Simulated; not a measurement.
```xyz
6
charge 0, multiplicity 1
F     0.6037   -0.8617    0.3665
C    -0.6944   -0.7822   -0.0003
Si   -1.9905   -1.9273   -0.0721
Cl    1.5336    2.2266   -0.1183
H     1.4909    0.9751    0.1682
H    -0.9597    0.2364   -0.3168
```

Describe the molecule in this file.

It has 6 atoms: 1 carbon, 2 hydrogen, 1 chlorine, 1 fluorine and 1 silicon (CH2ClFSi). Judged by distances it falls into 2 fragments: CHFSi, HCl. This geometry has Cs symmetry. All atoms lie on one plane. Coordination: 1 C trigonal planar.

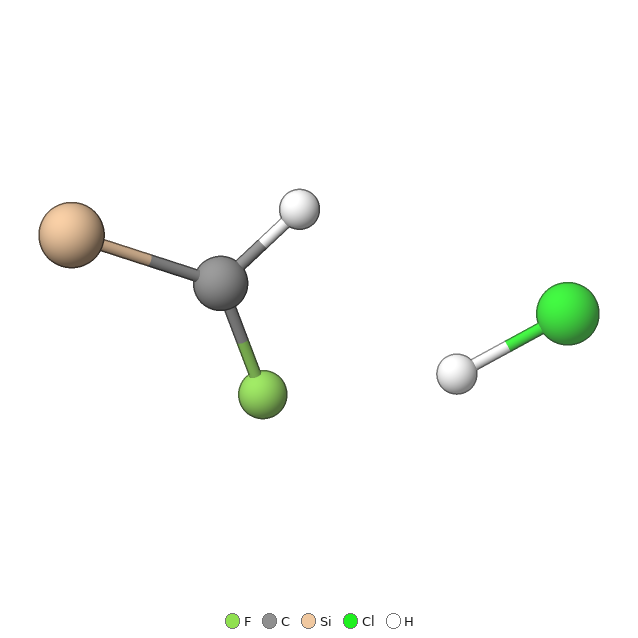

Source: calculation with the program.

The PBE0-D4/def2-TZVPP run behind this (6 atoms in its input) took 3.1 s on 2 threads of Arm Neoverse V1. The host was shared, so the time is rough. The program was a development build.
